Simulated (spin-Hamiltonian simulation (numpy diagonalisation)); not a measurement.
# Angular dependence of the EPR lines of Cr³⁺

Each point is a computed resonance of Cr³⁺ at 34 GHz for one direction of the field in the xy plane; larger points absorb more strongly. Spin S = 3/2; g = 1.9892, 1.9936 and 1.9938 along x, y and z; D = 412 MHz; E = 41.2 MHz. Nuclei are left out.

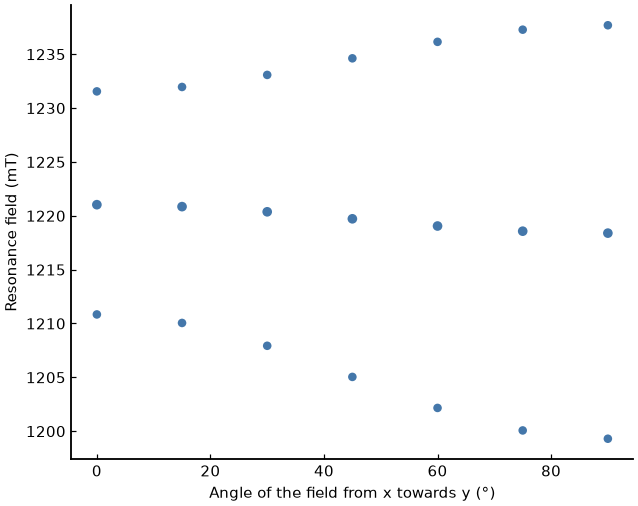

A spin of 3/2 has three allowed transitions in a strong field. With the field along x the lines run from 1210.8 to 1231.5 mT.
